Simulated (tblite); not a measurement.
C2H12OSi3: geometry relaxation (part 1 of 2)

The run: geometry relaxation of C2H12OSi3, SMILES CCO[SiH]([SiH3])[SiH3]. Method and program: GFN2-xTB geometry optimisation, gas phase (tblite 0.8.0).

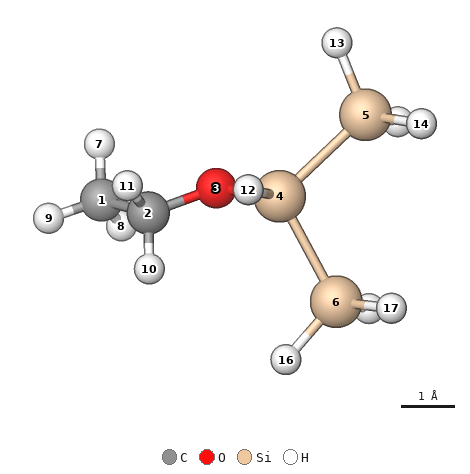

*The input geometry (ball-and-stick view, seen at a tilt; atoms are numbered from 1 in the order of the input).*

Bond lengths as drawn: C–C 1.50 Å, C–H 1.09 to 1.10 Å, C–O 1.42 Å, H–Si 1.48 to 1.50 Å, O–Si 1.66 Å and Si–Si 2.30 to 2.31 Å.

### The input
```
{"job": {"kind": "relax", "xc": "GFN2-xTB", "basis": "xTB"}, "charge": 0, "multiplicity": 1}
C     -3.063900    -0.382100    -0.024900
C     -1.705600    -0.644500     0.557600
O     -0.765200     0.254100    -0.021100
Si     0.832200     0.188900     0.415900
Si     1.899000     2.196100     0.086900
Si     2.011900    -1.309800    -0.886800
H     -3.377500     0.657900     0.163300
H     -3.050200    -0.506900    -1.106700
H     -3.815500    -1.056500     0.403900
H     -1.416800    -1.687200     0.359900
H     -1.741400    -0.501900     1.651900
H      0.899700    -0.216200     1.862600
H      1.257300     3.278300     0.892000
H      3.329700     2.098800     0.491700
H      1.855400     2.594500    -1.354000
H      1.421800    -2.668500    -0.752900
H      3.435300    -1.376200    -0.435400
H      1.985100    -0.912300    -2.315600
```

The first line tells a small driver script what to run in tblite; the rest is the geometry in Å.

Command:
```bash
OMP_NUM_THREADS=1 python <driver script> task.json out
```

### Output
```
step      E/eV     max force
  0    -535.25825    1.005
  1    -535.30941    0.689
  2    -535.35550    0.433
  3    -535.37238    0.390
  4    -535.39079    0.355
  5    -535.40159    0.263
  6    -535.41610    0.334
  7    -535.43081    0.410
  8    -535.44497    0.330
  9    -535.45470    0.230
 10    -535.46068    0.150
 11    -535.46419    0.134
 12    -535.46712    0.123
 13    -535.46994    0.143
 14    -535.47279    0.153
 15    -535.47576    0.189
 16    -535.47868    0.175
 17    -535.48100    0.111
 18    -535.48249    0.090
 19    -535.48359    0.100
 20    -535.48499    0.098
 21    -535.48734    0.139
 22    -535.49119    0.167
 23    -535.49630    0.210
 24    -535.50140    0.181
 25    -535.50583    0.172
 26    -535.51010    0.165
 27    -535.51486    0.197
 28    -535.51965    0.173
 29    -535.52344    0.141
 30    -535.52654    0.129
 31    -535.52971    0.157
 32    -535.53287    0.178
 33    -535.53531    0.135
 34    -535.53713    0.099
 35    -535.53875    0.112
 36    -535.54030    0.140
 37    -535.54172    0.120
 38    -535.54273    0.066
 39    -535.54341    0.057
 40    -535.54399    0.072
 41    -535.54461    0.085
 42    -535.54527    0.067
 43    -535.54595    0.077
 44    -535.54668    0.075
 45    -535.54754    0.093
 46    -535.54842    0.088
 47    -535.54907    0.048
 48    -535.54944    0.041
 49    -535.54966    0.045
 50    -535.54987    0.052
 51    -535.55008    0.037
 52    -535.55029    0.033
 53    -535.55049    0.034
 54    -535.55070    0.039
 55    -535.55090    0.032
 56    -535.55105    0.025
 57    -535.55115    0.025
 58    -535.55126    0.032
 59    -535.55141    0.041
 60    -535.55160    0.040
 61    -535.55179    0.032
 62    -535.55194    0.031
 63    -535.55207    0.032
 64    -535.55223    0.037
 65    -535.55245    0.040
 66    -535.55270    0.047
 67    -535.55293    0.040
 68    -535.55311    0.037
 69    -535.55329    0.037
 70    -535.55351    0.050
 71    -535.55383    0.061
 72    -535.55421    0.055
 73    -535.55451    0.032
 74    -535.55468    0.023
 75    -535.55481    0.029
 76    -535.55494    0.031
 77    -535.55509    0.031
 78    -535.55528    0.033
 79    -535.55549    0.037
 80    -535.55573    0.041
 81    -535.55596    0.043
 82    -535.55611    0.041
 83    -535.55625    0.028
 84    -535.55631    0.019
 85    -535.55637    0.015
 86    -535.55641    0.017
 87    -535.55647    0.017
 88    -535.55650    0.015
 89    -535.55653    0.014
 90    -535.55655    0.013
 91    -535.55658    0.015
 92    -535.55661    0.014
 93    -535.55663    0.011
 94    -535.55665    0.013
 95    -535.55668    0.017
 96    -535.55671    0.016
 97    -535.55674    0.010
```

### Trajectory as extended XYZ (Å, eV, eV/Å), 27 of the 98 frames kept, from step=0 to step=97
```
18
Properties=species:S:1:pos:R:3:forces:R:3 step=0 energy=-535.25825
C    -3.0639   -0.3821   -0.0249   -0.8610   0.4660  -0.2290
C    -1.7056   -0.6445    0.5576    0.3140   0.2290  -0.0030
O    -0.7652    0.2541   -0.0211    0.2460  -0.5350   0.7870
Si    0.8322    0.1889    0.4159    0.0970  -0.0400   0.0280
Si    1.8990    2.1961    0.0869   -0.3240   0.5950   0.0030
Si    2.0119   -1.3098   -0.8868   -0.0030  -0.3940   0.1070
H    -3.3775    0.6579    0.1633    0.1560  -0.3960   0.0490
H    -3.0502   -0.5069   -1.1067    0.0380  -0.1110   0.0340
H    -3.8155   -1.0565    0.4039    0.2640   0.1720  -0.1040
H    -1.4168   -1.6872    0.3599    0.1300   0.1640   0.0070
H    -1.7414   -0.5019    1.6519    0.1660  -0.0010  -0.2540
H     0.8997   -0.2162    1.8626   -0.1240   0.0890  -0.2980
H     1.2573    3.2783    0.8920    0.3700  -0.1570  -0.3150
H     3.3297    2.0988    0.4917   -0.4710   0.0390  -0.1440
H     1.8554    2.5945   -1.3540    0.1090  -0.0360   0.5220
H     1.4218   -2.6685   -0.7529    0.2880   0.1470  -0.2250
H     3.4353   -1.3762   -0.4354   -0.4780  -0.0250  -0.2390
H     1.9851   -0.9123   -2.3156    0.0830  -0.2060   0.2720
18
Properties=species:S:1:pos:R:3:forces:R:3 step=4 energy=-535.39079
C    -3.0792   -0.3666   -0.0399    0.0870   0.0290   0.0260
C    -1.7088   -0.6388    0.5549    0.1680   0.0220   0.0570
O    -0.7340    0.2273    0.0393   -0.0110   0.1730  -0.0790
Si    0.8605    0.1880    0.4162   -0.0020  -0.0500   0.0430
Si    1.8664    2.2217    0.0901   -0.1590  -0.0930   0.0670
Si    2.0006   -1.3324   -0.8762   -0.1100  -0.0230   0.0230
H    -3.3779    0.6564    0.1721   -0.0120   0.0140  -0.0450
H    -3.0522   -0.5162   -1.1150   -0.0260   0.0330  -0.0350
H    -3.8040   -1.0486    0.3996    0.0240   0.0300  -0.0300
H    -1.4084   -1.6725    0.3582   -0.0150  -0.1070  -0.0510
H    -1.7307   -0.5027    1.6397   -0.1030  -0.0440   0.1310
H     0.8899   -0.2084    1.8396    0.0680  -0.0180   0.1130
H     1.2858    3.2927    0.8744   -0.0180   0.3440   0.0870
H     3.2760    2.1040    0.4767   -0.0530   0.0010   0.0120
H     1.8666    2.6005   -1.3152    0.0100   0.1430  -0.1370
H     1.4485   -2.6770   -0.7802    0.0350  -0.2890  -0.1230
H     3.3976   -1.3826   -0.4582    0.1000  -0.0710  -0.0120
H     1.9946   -0.9384   -2.2878    0.0170  -0.0930  -0.0480
18
Properties=species:S:1:pos:R:3:forces:R:3 step=7 energy=-535.43081
C    -3.0631   -0.3588   -0.0448   -0.1410   0.0510   0.0060
C    -1.6945   -0.6366    0.5610    0.0070   0.0730  -0.0320
O    -0.7177    0.2415    0.0624   -0.2020  -0.0120  -0.0120
Si    0.8771    0.1790    0.4251   -0.2270  -0.0450   0.0910
Si    1.8216    2.2283    0.1002   -0.0170   0.4070  -0.0490
Si    1.9789   -1.3549   -0.8675    0.1520  -0.3080  -0.0670
H    -3.3810    0.6639    0.1704    0.1310  -0.1290  -0.0960
H    -3.0568   -0.5149   -1.1247    0.0900   0.0950   0.1400
H    -3.7940   -1.0401    0.3932    0.0970   0.0440  -0.0240
H    -1.4058   -1.6756    0.3496    0.0370   0.0750   0.0090
H    -1.7402   -0.5112    1.6520   -0.0150  -0.0680  -0.0630
H     0.8965   -0.2074    1.8467    0.1210  -0.0550   0.1970
H     1.3005    3.3589    0.8768    0.0140   0.0120  -0.0770
H     3.2324    2.1072    0.4700    0.0440  -0.0300   0.0780
H     1.8738    2.6281   -1.3105   -0.0910   0.0510   0.0380
H     1.4716   -2.7310   -0.8185    0.0320  -0.0700  -0.0560
H     3.3892   -1.3992   -0.4744    0.0210  -0.0640   0.0290
H     2.0026   -0.9708   -2.2788   -0.0530  -0.0270  -0.1120
18
Properties=species:S:1:pos:R:3:forces:R:3 step=11 energy=-535.46419
C    -3.0572   -0.3524   -0.0462   -0.0180  -0.0100  -0.0070
C    -1.6937   -0.6310    0.5620   -0.0250  -0.0140   0.0000
O    -0.7271    0.2564    0.0794    0.0500   0.0180   0.0470
Si    0.8708    0.1721    0.4394    0.0730   0.0470  -0.0380
Si    1.7871    2.2700    0.1041    0.0350  -0.1280   0.0200
Si    1.9770   -1.4041   -0.8696   -0.0350   0.0830   0.0140
H    -3.3672    0.6667    0.1585    0.0300   0.0890   0.0220
H    -3.0442   -0.5005   -1.1212    0.0830   0.0090  -0.0620
H    -3.7805   -1.0335    0.3892   -0.0800  -0.0440   0.0270
H    -1.3971   -1.6650    0.3429    0.0380   0.0160  -0.0280
H    -1.7495   -0.5282    1.6533    0.0050  -0.0130   0.0050
H     0.9210   -0.2141    1.8780    0.0600   0.0100  -0.0720
H     1.3095    3.4229    0.8701   -0.0510   0.0140  -0.0390
H     3.1983    2.1066    0.4775   -0.0110   0.0080   0.0620
H     1.8615    2.6624   -1.3052   -0.1190   0.0550  -0.0050
H     1.4945   -2.7917   -0.8583    0.0150  -0.0200  -0.0010
H     3.3889   -1.4258   -0.4809    0.0180  -0.0760   0.0460
H     1.9988   -1.0045   -2.2846   -0.0660  -0.0450   0.0100
18
Properties=species:S:1:pos:R:3:forces:R:3 step=15 energy=-535.47576
C    -3.0602   -0.3492   -0.0488    0.1070   0.0300   0.0050
C    -1.6960   -0.6301    0.5628    0.0840   0.0030   0.0310
O    -0.7232    0.2651    0.0989   -0.0180   0.0270   0.0110
Si    0.8793    0.1762    0.4372   -0.0370  -0.0640  -0.0120
Si    1.7810    2.2714    0.1075   -0.0260   0.0850  -0.0200
Si    1.9735   -1.4130   -0.8670    0.0200  -0.0590   0.0070
H    -3.3521    0.6798    0.1572   -0.0140  -0.0900  -0.0100
H    -3.0195   -0.4914   -1.1273   -0.0480   0.0020   0.0610
H    -3.7894   -1.0337    0.3876    0.0640   0.1330  -0.1180
H    -1.3842   -1.6561    0.3326   -0.0160  -0.0290  -0.0290
H    -1.7522   -0.5393    1.6540   -0.0180  -0.0180   0.0370
H     0.9489   -0.2145    1.8720    0.0540   0.0010  -0.0370
H     1.3006    3.4421    0.8529   -0.0350  -0.0670  -0.0160
H     3.1860    2.1083    0.4980    0.0170   0.0260   0.0140
H     1.8235    2.6877   -1.2992   -0.0470  -0.0100   0.0280
H     1.5081   -2.8124   -0.8722   -0.0020   0.0710   0.0400
H     3.3884   -1.4564   -0.4718   -0.0590  -0.0300  -0.0020
H     1.9788   -1.0283   -2.2860   -0.0260  -0.0100   0.0090
18
Properties=species:S:1:pos:R:3:forces:R:3 step=19 energy=-535.48359
C    -3.0434   -0.3423   -0.0506   -0.0150   0.0200  -0.0260
C    -1.6863   -0.6306    0.5684   -0.0210  -0.0050  -0.0080
O    -0.7209    0.2759    0.1160    0.0220  -0.0120   0.0300
Si    0.8835    0.1728    0.4305    0.0320   0.0290  -0.0010
Si    1.7742    2.2774    0.1077   -0.0190  -0.0240   0.0030
Si    1.9716   -1.4236   -0.8652   -0.0260   0.0050  -0.0160
H    -3.3430    0.6805    0.1561    0.0270   0.0610   0.0050
H    -3.0077   -0.4841   -1.1264    0.0280   0.0200  -0.0500
H    -3.7872   -1.0146    0.3681    0.0090  -0.0310   0.0080
H    -1.3767   -1.6542    0.3210    0.0140   0.0060   0.0200
H    -1.7553   -0.5516    1.6609    0.0300  -0.0340  -0.0050
H     0.9801   -0.2155    1.8612    0.0350  -0.0200   0.0150
H     1.2836    3.4452    0.8414   -0.0590  -0.0100   0.0630
H     3.1784    2.1164    0.5139   -0.0320   0.0520  -0.0450
H     1.7869    2.7040   -1.2934    0.0160  -0.0200  -0.0300
H     1.5139   -2.8181   -0.8719   -0.0680  -0.0490   0.0540
H     3.3801   -1.4842   -0.4644    0.0130   0.0040  -0.0070
H     1.9594   -1.0468   -2.2849    0.0130   0.0080  -0.0120
18
Properties=species:S:1:pos:R:3:forces:R:3 step=22 energy=-535.49119
C    -3.0247   -0.3279   -0.0600   -0.1620   0.0190  -0.0070
C    -1.6819   -0.6331    0.5724    0.1270   0.0570  -0.0190
O    -0.7143    0.2815    0.1445    0.0850   0.0360  -0.0210
Si    0.8948    0.1750    0.4233    0.0300  -0.0930   0.1350
Si    1.7603    2.2865    0.1061   -0.1400   0.0070   0.0210
Si    1.9649   -1.4407   -0.8701   -0.0770   0.0100   0.0870
H    -3.3252    0.6945    0.1553    0.0720   0.0240  -0.0300
H    -2.9904   -0.4694   -1.1365    0.0930   0.0700  -0.0330
H    -3.7754   -0.9973    0.3442   -0.0760  -0.0900   0.0680
H    -1.3661   -1.6493    0.3160    0.0180  -0.0920  -0.0500
H    -1.7484   -0.5764    1.6647   -0.0570   0.0080   0.0460
H     1.0250   -0.2241    1.8570    0.0170   0.0160  -0.0850
H     1.2461    3.4392    0.8513   -0.0390  -0.0280   0.0310
H     3.1591    2.1440    0.5129    0.0820   0.0500  -0.0260
H     1.7564    2.7108   -1.2941    0.0300   0.0070  -0.0500
H     1.4957   -2.8345   -0.8507   -0.0540   0.0100   0.0230
H     3.3706   -1.5101   -0.4614    0.0240   0.0050  -0.0320
H     1.9447   -1.0623   -2.2865    0.0270  -0.0170  -0.0580
18
Properties=species:S:1:pos:R:3:forces:R:3 step=26 energy=-535.51010
C    -2.9899   -0.2941   -0.0812    0.1340  -0.0740   0.0610
C    -1.6546   -0.6343    0.5780   -0.0670  -0.0620  -0.0140
O    -0.6799    0.2998    0.2180   -0.0230  -0.0590  -0.0160
Si    0.9347    0.1628    0.4288   -0.0020   0.0200  -0.0220
Si    1.7019    2.3093    0.1050    0.0790  -0.0310  -0.0040
Si    1.9343   -1.4841   -0.8681    0.0350   0.0080  -0.0180
H    -3.2625    0.7351    0.1459    0.0150  -0.0770  -0.0080
H    -2.9224   -0.4106   -1.1631    0.0520   0.0540   0.1110
H    -3.7598   -0.9655    0.2931    0.0130   0.0530  -0.0020
H    -1.3356   -1.6465    0.2888   -0.0100   0.0720  -0.0740
H    -1.7452   -0.6373    1.6748   -0.0870   0.0790  -0.0980
H     1.1495   -0.2456    1.8340   -0.0040  -0.0290   0.1480
H     1.1338    3.4142    0.8840   -0.0280  -0.0190  -0.0310
H     3.1181    2.2337    0.5001   -0.0530   0.0690  -0.0610
H     1.6797    2.7297   -1.3018    0.0000   0.0200   0.0620
H     1.4332   -2.8686   -0.7884   -0.0370   0.0840  -0.0420
H     3.3444   -1.5785   -0.4643   -0.0330   0.0000  -0.0780
H     1.9115   -1.1130   -2.2950    0.0160  -0.1090   0.0860
18
Properties=species:S:1:pos:R:3:forces:R:3 step=30 energy=-535.52654
C    -2.9429   -0.2727   -0.0914   -0.0350   0.0830  -0.0650
C    -1.6325   -0.6442    0.5798    0.0250   0.0130   0.0000
O    -0.6478    0.3015    0.2818    0.0110  -0.0400  -0.0060
Si    0.9713    0.1520    0.4405   -0.0200   0.0240   0.0990
Si    1.6584    2.3232    0.1055   -0.0080  -0.0120   0.0240
Si    1.9091   -1.5183   -0.8622   -0.0090   0.0300   0.0480
H    -3.1988    0.7564    0.1404   -0.0260   0.0520   0.1150
H    -2.8431   -0.3460   -1.1692   -0.0060  -0.0780  -0.0960
H    -3.7434   -0.9268    0.2466    0.0620   0.0080  -0.0310
H    -1.3076   -1.6362    0.2443    0.0110  -0.0430   0.0310
H    -1.7642   -0.6755    1.6674    0.0180  -0.0350   0.0380
H     1.2608   -0.2691    1.8388   -0.0660   0.0270   0.0300
H     1.0227    3.3792    0.9038    0.0050  -0.0270  -0.0610
H     3.0765    2.3364    0.4737    0.0500   0.0470  -0.0010
H     1.6086    2.7525   -1.2955   -0.0320   0.0310   0.0140
H     1.3621   -2.8770   -0.7400   -0.0530  -0.0020  -0.0400
H     3.3172   -1.6422   -0.4870    0.0890  -0.0260  -0.0280
H     1.8848   -1.1872   -2.2889   -0.0170  -0.0540  -0.0700
18
Properties=species:S:1:pos:R:3:forces:R:3 step=34 energy=-535.53713
C    -2.9050   -0.2403   -0.1121    0.0120  -0.0280   0.0190
C    -1.6149   -0.6514    0.5806    0.0080   0.0040  -0.0080
O    -0.6194    0.2937    0.3343    0.0380   0.0430   0.0030
Si    0.9997    0.1484    0.4676    0.0600  -0.0540   0.0000
Si    1.6283    2.3315    0.1095    0.0310   0.0160  -0.0190
Si    1.8919   -1.5400   -0.8512    0.0460  -0.0260  -0.0410
H    -3.1548    0.7828    0.1599    0.0230  -0.0140  -0.0560
H    -2.7844   -0.3100   -1.1910   -0.0320   0.0790   0.0290
H    -3.7155   -0.8925    0.1998   -0.0130  -0.0390  -0.0250
H    -1.2851   -1.6337    0.2185   -0.0400  -0.0280   0.0590
H    -1.7738   -0.7145    1.6650    0.0240  -0.0450  -0.0200
H     1.3310   -0.2804    1.8535   -0.0780   0.0370   0.0490
H     0.9367    3.3487    0.9038   -0.0070   0.0360   0.0110
H     3.0501    2.4286    0.4536    0.0190   0.0160   0.0190
H     1.5416    2.7783   -1.2840   -0.0350  -0.0100  -0.0170
H     1.2966   -2.8810   -0.7133   -0.0050   0.0420  -0.0020
H     3.3109   -1.7006   -0.5127   -0.0170  -0.0260  -0.0200
H     1.8573   -1.2614   -2.2936   -0.0340  -0.0030   0.0210
18
Properties=species:S:1:pos:R:3:forces:R:3 step=37 energy=-535.54172
C    -2.9061   -0.2421   -0.1113    0.0310  -0.0250   0.0080
C    -1.6131   -0.6512    0.5774   -0.0060  -0.0300   0.0170
O    -0.6148    0.2919    0.3253    0.0160  -0.0540   0.0160
Si    1.0044    0.1420    0.4798    0.0380   0.0680  -0.0910
Si    1.6387    2.3302    0.1088    0.0150  -0.0220   0.0130
Si    1.9014   -1.5367   -0.8530   -0.0120   0.0200  -0.0170
H    -3.1550    0.7804    0.1615   -0.0090  -0.0080  -0.0190
H    -2.7903   -0.3029   -1.1902   -0.0050   0.0480  -0.0080
H    -3.7131   -0.9011    0.1974   -0.0040  -0.0020  -0.0130
H    -1.2932   -1.6421    0.2299    0.0100   0.0100  -0.0250
H    -1.7726   -0.7178    1.6611    0.0310   0.0300   0.0190
H     1.3019   -0.2716    1.8741   -0.0410   0.0020   0.0660
H     0.9391    3.3484    0.8990    0.0210   0.0110   0.0000
H     3.0637    2.4364    0.4526   -0.0480   0.0090  -0.0020
H     1.5393    2.7767   -1.2855   -0.0170  -0.0290   0.0070
H     1.2869   -2.8662   -0.7192    0.0010  -0.0220   0.0200
H     3.3203   -1.7016   -0.5231    0.0000  -0.0360  -0.0130
H     1.8537   -1.2665   -2.2964   -0.0220   0.0290   0.0210
18
Properties=species:S:1:pos:R:3:forces:R:3 step=41 energy=-535.54461
C    -2.8894   -0.2346   -0.1167   -0.0030   0.0120  -0.0010
C    -1.6033   -0.6569    0.5799    0.0040  -0.0020  -0.0150
O    -0.5977    0.2828    0.3459   -0.0110   0.0060  -0.0470
Si    1.0239    0.1430    0.4817   -0.0330  -0.0370   0.0690
Si    1.6290    2.3349    0.1108   -0.0210   0.0180  -0.0060
Si    1.8963   -1.5456   -0.8524    0.0040  -0.0180   0.0110
H    -3.1391    0.7863    0.1615    0.0000  -0.0050   0.0280
H    -2.7722   -0.2754   -1.1971    0.0440  -0.0020   0.0160
H    -3.7037   -0.8928    0.1754    0.0190  -0.0010  -0.0060
H    -1.2859   -1.6442    0.2216    0.0120  -0.0100  -0.0070
H    -1.7675   -0.7306    1.6630    0.0010   0.0090  -0.0110
H     1.3110   -0.2690    1.8867   -0.0090   0.0250  -0.0440
H     0.9137    3.3417    0.9004    0.0130   0.0170   0.0120
H     3.0496    2.4724    0.4473    0.0090   0.0060   0.0080
H     1.5099    2.7777   -1.2826   -0.0090  -0.0250  -0.0100
H     1.2643   -2.8669   -0.7045    0.0090  -0.0010   0.0180
H     3.3162   -1.7321   -0.5368   -0.0070  -0.0300  -0.0140
H     1.8363   -1.2843   -2.2957   -0.0220   0.0380  -0.0030
18
Properties=species:S:1:pos:R:3:forces:R:3 step=45 energy=-535.54754
C    -2.8793   -0.2311   -0.1181    0.0010  -0.0010  -0.0030
C    -1.5964   -0.6627    0.5776    0.0030   0.0250  -0.0220
O    -0.5912    0.2742    0.3366    0.0000   0.0390  -0.0230
Si    1.0281    0.1404    0.4930    0.0210   0.0240  -0.0870
Si    1.6226    2.3389    0.1125    0.0030  -0.0340   0.0140
Si    1.8958   -1.5517   -0.8506   -0.0120   0.0210   0.0130
H    -3.1329    0.7859    0.1698    0.0100   0.0010   0.0500
H    -2.7505   -0.2544   -1.1971    0.0220  -0.0230  -0.0110
H    -3.6938   -0.8937    0.1602   -0.0070  -0.0160  -0.0160
H    -1.2798   -1.6502    0.2159   -0.0240   0.0080   0.0250
H    -1.7587   -0.7314    1.6620    0.0100  -0.0200  -0.0370
H     1.2979   -0.2568    1.8964    0.0230  -0.0210   0.0610
H     0.9111    3.3477    0.9033   -0.0010   0.0130   0.0000
H     3.0439    2.4929    0.4488   -0.0240  -0.0090  -0.0190
H     1.4883    2.7648   -1.2854    0.0030  -0.0140   0.0090
H     1.2555   -2.8681   -0.6905    0.0030   0.0070  -0.0060
H     3.3164   -1.7637   -0.5521   -0.0190  -0.0030  -0.0210
H     1.8144   -1.2747   -2.2941   -0.0100   0.0050   0.0710
```

The GFN2-xTB geometry optimisation behind this (18 atoms in its input) took 1.4 s (wall time) on one thread of Arm Neoverse N1, with a peak memory of 0.18 GiB. The host was shared with other jobs.
